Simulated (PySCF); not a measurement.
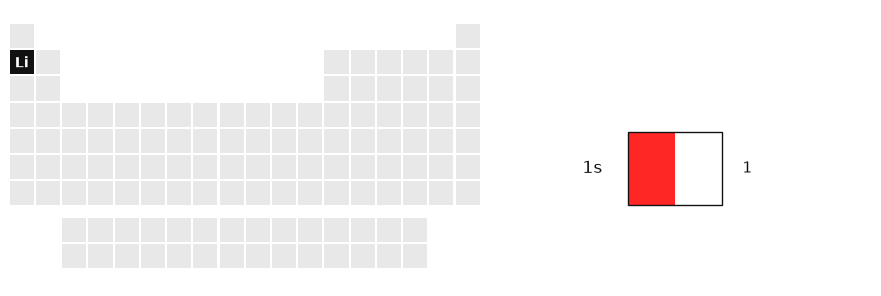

Left, the place of lithium in the periodic table; right, the outer shells of the nominal configuration: a box for each of the 2l + 1 orbitals, shaded by the share of the shell that is filled, with the electron count at the right.

# Atomic calculation for Li²⁺

System: Li²⁺, configuration 1s1, multiplicity 2.
Method: unrestricted PBE, pcseg-2, non-relativistic, point nucleus (PySCF).

The input:
```python
from pyscf import gto, scf, dft, mp, cc
import basis_set_exchange as bse
mol = gto.M(atom="Li 0 0 0", charge=2, spin=1, symmetry="D2h",
            basis=gto.basis.parse(bse.get_basis("pcseg-2", elements=["Li"], fmt="nwchem", header=False)))
mf = dft.UKS(mol, xc="PBE")
mf.irrep_nelec = {'Ag': (1, 0)}
mf.kernel()
```

The script is an equivalent of what the driver set up; the driver started from orbitals of its own, so the log can be shorter than this script's would be, and it computed the properties (radii, ⟨L²⟩, response) afterwards. It also set what the script leaves out: ang = 26. It held the occupations shell by shell, which the script's counts by irreducible representation don't always enforce.

Hardware: 1 thread of Intel Xeon, 54 GiB of memory available, shared host.

Launched within a batch (the task file carries these settings):
```bash
OMP_NUM_THREADS=1 python <driver script> TASK.json OUT
```

The program's output (extracts):
```
damping factor = 0
level_shift factor = 0
DIIS = <class 'pyscf.scf.diis.CDIIS'>
diis_start_cycle = 1
diis_space = 10
diis_damp = 0
SCF conv_tol = 1e-09
SCF conv_tol_grad = None
number electrons alpha = 1  beta = 0
XC functionals = PBE
    J. P. Perdew, K. Burke, and M. Ernzerhof.,  Phys. Rev. Lett. 77, 3865 (1996)
    J. P. Perdew, K. Burke, and M. Ernzerhof.,  Phys. Rev. Lett. 78, 1396 (1997)
    J. P. Perdew, K. Burke, and M. Ernzerhof.,  Phys. Rev. Lett. 77, 3865 (1996)
    J. P. Perdew, K. Burke, and M. Ernzerhof.,  Phys. Rev. Lett. 78, 1396 (1997)
cycle= 1 E= -4.47418466028506  delta_E= -6.57e-05  |g|= 0.000507  |ddm|= 0.0776
cycle= 2 E= -4.47418470593064  delta_E= -4.56e-08  |g|= 1.83e-05  |ddm|= 0.00872
cycle= 3 E= -4.47418470599845  delta_E= -6.78e-11  |g|= 2.34e-07  |ddm|= 0.000297
converged SCF energy = -4.47418470599845  <S^2> = 0.75  2S+1 = 2
```

Outcome:

| quantity | value |
| --- | --- |
| outcome | converged |
| total energy | −4.474185 hartree |
| kinetic energy | 4.358055 hartree |
| ⟨S²⟩ | 0.750 |
| SCF iterations | 3 |

What is odd here:

The input is odd on purpose: angular grid far too coarse. The program ran to the end. The state is spherical (⟨L²⟩ = 0), so a coarse angular grid should matter little or not at all here.

Timing: the PySCF run behind this took 0.01 s on one thread of Intel Xeon 6975P-C. The machine was shared, so the time is rough.
